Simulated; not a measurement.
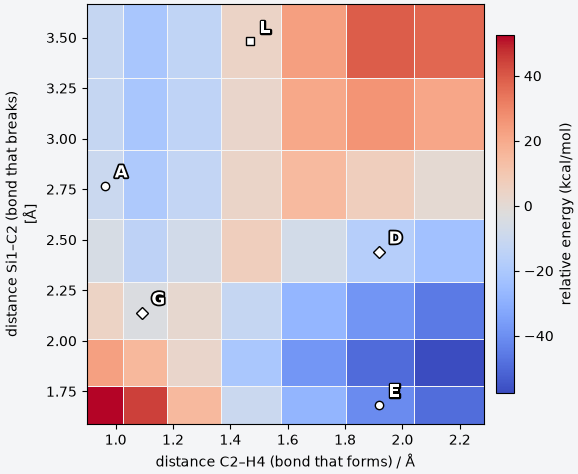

The reacting system CH₄Cl₂OSi (fragments CH₄Cl₂OSi where the first distance is long, Cl₂OSi + CH₄ where the second is long). Coordinates scanned: (1) distance C2–H4 (bond that forms); (2) distance Si1–C2 (bond that breaks). Relaxed at each point: all other coordinates. Grid: 7 × 7 points. Points are written as (first, second). All energies are given in kcal/mol relative to a guessed transition structure relaxed with its forming and breaking bonds held. Energies and slopes of some neighbouring points disagree (a jump in structure or state, or too coarse a mesh). The reference is spin-restricted, so regions where a bond is pulled apart into radicals lie too high. These are results of RKS B3LYP-D4/def2-SVP, not measurements.

The picture shows one coloured cell a grid point, lettered points.

Is D the lowest point of the computed grid?

Answer. No. D lies 41 kcal/mol above the lowest grid point, which is at (2.163 Å, 1.875 Å).

Rank the lettered points by energy, lowest first.

Answer. E (−41 kcal/mol), D (−17 kcal/mol), A (−10 kcal/mol), G (−3.5 kcal/mol), L (4.1 kcal/mol).

The run behind this (9 atoms in its input) took 27 min on one thread of Arm Neoverse V2. The command was `dft run input.yaml --threads 1 --pin off --max-ram 2560MiB --backend cpu --events-out ev --progress --plain --runs-dir out`. The host was shared, so the time is rough. The program was a development build.
